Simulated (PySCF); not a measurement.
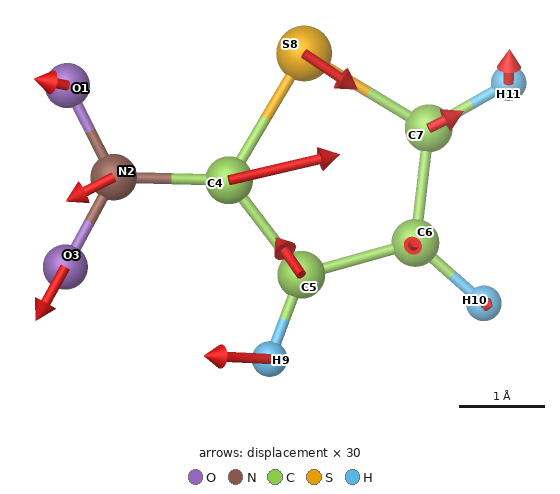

A relaxation of C4H3NO2S. The starting structure is drawn; red arrows show the displacements, 30 times their true length. The two geometries are superimposed by the best rigid fit.

A ball-and-stick model, seen face on.

The start comes from GFN2-xTB. Its atoms were then displaced at random by about 0.01 Å.

These are results of PySCF, PBE0-D3(BJ)/def2-TZVP geometry optimisation, gas phase, not measurements. 

Question: Which element moves most?

Answer: Carbon: up to 0.045 Å, against 0.031 Å for hydrogen.

Question: What did the optimiser do to the structure, and how much energy did it gain?

Answer: The atom that moves furthest after the best rigid fit is C4 (0.045 Å). Largest moves by element: C 0.045 Å, H 0.031 Å, S 0.026 Å, O 0.024 Å, N 0.021 Å. Near-neighbour distances that change, for instance: N2–C4 1.368 → 1.431 Å, C4–C5 1.401 → 1.366 Å, C4–S8 1.741 → 1.708 Å, C5–H9 1.060 → 1.080 Å. Bond angles that change, for instance: N2–C4–C5 128.9° → 126.4°. Over 11 geometry steps the energy falls by 3.24 kcal/mol.

Cost: the PBE0-D3(BJ)/def2-TZVP geometry optimisation behind this (11 atoms in its input) took 5.7 min on one thread of Arm Neoverse V2, with a peak memory of 1.3 GiB. The host was shared with other jobs.
